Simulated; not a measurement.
# Ta/CaO/Ta, plane by plane

A film of CaO between Ta on both sides, with empty space beyond the electrodes. The picture shows the structure after relaxing the atoms with PBE.

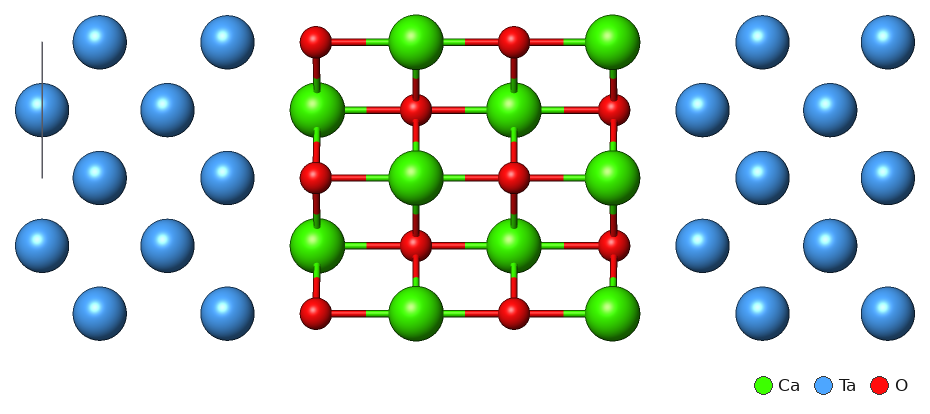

CaO has the rock-salt structure here. Left to right the picture shows four planes of Ta, four planes that hold Ca and O, and four planes of Ta. From its first to its last plane the CaO film measures 7.35 Å. On both sides the electrode's nearest plane stands 2.21 Å away. To share one net in the plane, the materials are stretched (+) or compressed (−) along the interface: Ta by +1.6 % and CaO by −1.5 %.

| plane | atoms | distance to the next (Å) |
| --- | --- | --- |
| 1 | 1 Ta | 1.43 |
| 2 | 1 Ta | 1.68 |
| 3 | 1 Ta | 1.49 |
| 4 | 1 Ta | 2.21 |
| 5 | 1 O and 1 Ca | 2.46 |
| 6 | 1 O and 1 Ca | 2.43 |
| 7 | 1 O and 1 Ca | 2.46 |
| 8 | 1 O and 1 Ca | 2.21 |
| 9 | 1 Ta | 1.49 |
| 10 | 1 Ta | 1.68 |
| 11 | 1 Ta | 1.43 |
| 12 | 1 Ta |  |

Measured cost: 39 s on 8 threads of Arm Neoverse V2, shared host (relaxation of atoms, PBE, CaTa2O, 16 atoms, k-mesh 8×8×1, cutoff 420 eV).
